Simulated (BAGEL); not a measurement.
# CH3NO (Nitrosomethane) at 3 levels

Aim: a comparison of 3 runs (HF/STO-3G, HF/3-21G, RI-MP2/pcseg-1) of CH3NO (Nitrosomethane). 

Program for the calculation: BAGEL 1.2.2.

2 further runs of the same task are left out: 1 that didn't finish, 1 set aside as unsound or not needed.

### 1 Starting point

CH3NO: 6 atoms, total charge 0, spin state singlet. As SMILES, `CN=O`. The shape is that of a GFN2-xTB optimisation.

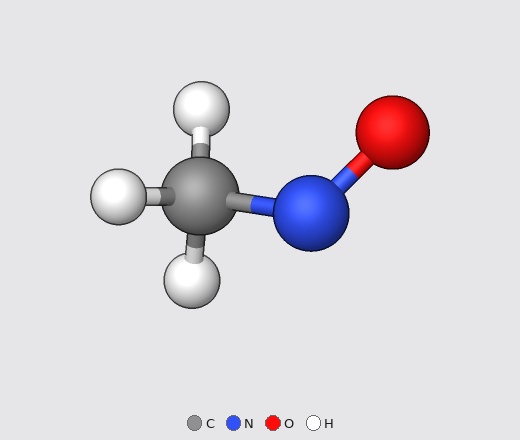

Viewed from a chosen angle; carbon grey, nitrogen blue, oxygen red, hydrogen white.

### 2 A single-point energy at HF/STO-3G (run 1)

input.json reads:

```json
{ "bagel" : [

{
  "title" : "molecule",
  "basis" : "sto-3g",
  "df_basis" : "qzvpp-jkfit",
  "angstrom" : true,
  "geometry" : [
    { "atom" : "C", "xyz" : [      -0.168550,       0.293000,      -0.254030 ] },
    { "atom" : "N", "xyz" : [      -0.089250,      -0.906900,       0.535100 ] },
    { "atom" : "O", "xyz" : [       0.956690,      -1.125080,       1.103810 ] },
    { "atom" : "H", "xyz" : [      -0.432900,      -0.016600,      -1.266350 ] },
    { "atom" : "H", "xyz" : [      -1.013570,       0.865160,       0.131860 ] },
    { "atom" : "H", "xyz" : [       0.747570,       0.890420,      -0.250410 ] }
  ]
},

{
  "title" : "hf",
  "df" : false
},

{
  "title" : "print",
  "file" : "orbitals.molden",
  "orbitals" : true
}

]}
```

Run with:

```bash
BAGEL_NUM_THREADS=1 BAGEL input.json > input.out
```

Standard output:

```text
* using 1 threads per process

  ===============================================================
  ===============================================================

  *** Geometry ***

  { "atom" : "C", "xyz" : [     -0.318513,      0.553690,     -0.480047 ] },
  { "atom" : "N", "xyz" : [     -0.168658,     -1.713793,      1.011192 ] },
  { "atom" : "O", "xyz" : [      1.807882,     -2.126093,      2.085899 ] },
  { "atom" : "H", "xyz" : [     -0.818062,     -0.031369,     -2.393055 ] },
  { "atom" : "H", "xyz" : [     -1.915370,      1.634915,      0.249179 ] },
  { "atom" : "H", "xyz" : [      1.412703,      1.682650,     -0.473206 ] },

  Number of auxiliary basis functions:      283

  Since a DF basis is specified, we compute 2- and 3-index integrals:
    o Being stored without compression. Storage requirement is 0.001 GB

  Number of basis functions:       18
  Number of electrons      :       24

    * METHOD: MOLECULE                             0.03

  *** RHF ***

  === Nuclear Repulsion ===
    70.7372891839

      * DIIS with orbital gradients will be used.

  === RHF iteration (sto-3g) ===
      0       -166.45434915          0.03702176           0.01
      1       -166.61690398          0.01442398           0.01
      2       -166.63931458          0.00644571           0.01
[... 12 lines of this table left out ...]
     15       -166.64513419          0.00000001           0.01
    * SCF iteration converged.

    * Permanent dipole moment:
           (    0.077110,    -0.601329,     0.411048) a.u.

    * METHOD: HF                                   0.17

    * METHOD: PRINT                                0.00

  ===============================================================
```

Run time: 0.48 s. Hardware: 1 thread of Intel Xeon 6975P-C (Granite Rapids), shared host; peak memory 0.078 GiB.

### 3 The energy at HF/3-21G (run 2)

input.json, as its differences from that of step 2:

```diff
@@ -4,5 +4,5 @@
   "title" : "molecule",
-  "basis" : "sto-3g",
+  "basis" : "3-21g",
   "df_basis" : "qzvpp-jkfit",
-  "angstrom" : true,
+  "angstrom" : "true",
   "geometry" : [
@@ -19,3 +19,4 @@
   "title" : "hf",
-  "df" : false
+  "charge" : 0,
+  "df" : "false"
 },
@@ -25,3 +26,3 @@
   "file" : "orbitals.molden",
-  "orbitals" : true
+  "orbitals" : "true"
 }
```

Run with:

```bash
BAGEL_NUM_THREADS=1 BAGEL input.json > input.out
```

Standard output:

```text
* using 1 threads per process

  ===============================================================
  ===============================================================

  *** Geometry ***

  { "atom" : "C", "xyz" : [     -0.318513,      0.553690,     -0.480047 ] },
  { "atom" : "N", "xyz" : [     -0.168658,     -1.713793,      1.011192 ] },
  { "atom" : "O", "xyz" : [      1.807882,     -2.126093,      2.085899 ] },
  { "atom" : "H", "xyz" : [     -0.818062,     -0.031369,     -2.393055 ] },
  { "atom" : "H", "xyz" : [     -1.915370,      1.634915,      0.249179 ] },
  { "atom" : "H", "xyz" : [      1.412703,      1.682650,     -0.473206 ] },

  Number of auxiliary basis functions:      283

  Since a DF basis is specified, we compute 2- and 3-index integrals:
    o Being stored without compression. Storage requirement is 0.002 GB

  Number of basis functions:       33
  Number of electrons      :       24

    * METHOD: MOLECULE                             0.03

  *** RHF ***

  === Nuclear Repulsion ===
    70.7372891839

      * DIIS with orbital gradients will be used.

  === RHF iteration (3-21g) ===
      0       -162.56575949          0.07210487           0.01
      1       -166.10735957          0.11951925           0.01
      2       -167.67311273          0.03709536           0.01
[... 20 lines of this table left out ...]
     23       -167.86140736          0.00000001           0.01
    * SCF iteration converged.

    * Permanent dipole moment:
           (    0.358412,    -0.870023,     0.696527) a.u.

    * METHOD: HF                                   0.26

    * METHOD: PRINT                                0.00

  ===============================================================
```

Run time: 0.58 s. Hardware: 1 thread of Intel Xeon 6975P-C (Granite Rapids), shared host; peak memory 0.078 GiB.

### 4 Energy and forces at RI-MP2/pcseg-1 (density fitting with qzvpp-jkfit, cc-pv5z-ri for correlation) (run 3)

input.json reads:

```json
{ "bagel": [

{
  "title": "molecule",
  "basis": "pcseg-1.json",
  "df_basis": "qzvpp-jkfit",
  "angstrom": false,
  "geometry": [
    { "atom": "C", "xyz": [    -0.31851334,     0.55368975,    -0.48004713 ] },
    { "atom": "N", "xyz": [    -0.16865806,    -1.71379262,     1.01119245 ] },
    { "atom": "O", "xyz": [     1.80788209,    -2.12609307,     2.08589859 ] },
    { "atom": "H", "xyz": [    -0.81806244,    -0.03136945,    -2.39305468 ] },
    { "atom": "H", "xyz": [    -1.91536971,     1.63491545,     0.24917929 ] },
    { "atom": "H", "xyz": [     1.41270256,     1.68264994,    -0.47320632 ] }
  ]
},

{
  "title": "force",
  "method": [
    {
      "title": "mp2",
      "ncore": 3,
      "aux_basis": "cc-pv5z-ri"
    }
  ]
}

]}
```

The basis set pcseg-1 is read from a file made from the Basis Set Exchange's data (not shown).

Run with:

```bash
BAGEL_NUM_THREADS=1 BAGEL input.json > input.out
```

Standard output:

```text
* using 1 threads per process

  ===============================================================
  ===============================================================

  *** Geometry ***

[... 32 lines left out ...]
    * SCF iteration converged.
[... 1 line left out ...]
    * Permanent dipole moment:
[... 13 lines left out ...]
      MP2 correlation energy:   -0.4915192326
[... 1 line left out ...]
    * Permanent dipole moment: MP2 unrelaxed
[... 10 lines left out ...]
    * Permanent dipole moment: MP2 relaxed
[... 29 lines left out ...]
    * METHOD: FORCE                                1.80

  ===============================================================
```

It took 2.1 s on 1 thread of Intel Xeon 6975P-C (Granite Rapids), shared host; peak memory 0.15 GiB.

### 5 All runs side by side

| run | level | integral approximation | task | energy (Eh) | dipole moment (D) | HOMO energy (eV) | LUMO energy (eV) | wall time |
| --- | --- | --- | --- | --- | --- | --- | --- | --- |
| 1 | HF/STO-3G | none | energy | -166.645134 | 1.86 | -8.24 | 6.50 | 0.48 s |
| 2 | HF/3-21G | none | energy | -167.861407 | 2.98 | -10.67 | 3.19 | 0.58 s |
| 3 | RI-MP2/pcseg-1 (density fitting with qzvpp-jkfit, cc-pv5z-ri for correlation) | qzvpp-jkfit | gradient | -169.272224 | 2.53 | – | – | 2.1 s |

### 6 Outcome

```
                                                      quantity          value
                                           run 3: total energy  -169.27222 Eh
run 3: dipole moment (of the density that the program reports)         2.53 D
            run 3: correlation energy (3 core orbitals frozen)     -491.5 mEh
                               run 3: largest force on an atom     1.862 eV/Å
```

**Reading.** The dipole moment (its size) runs from 1.86 D (HF/STO-3G) to 2.98 D (HF/3-21G). In run 1 the basis is minimal, so the values are rough. All runs together took 3.2 s, the longest 2.1 s.
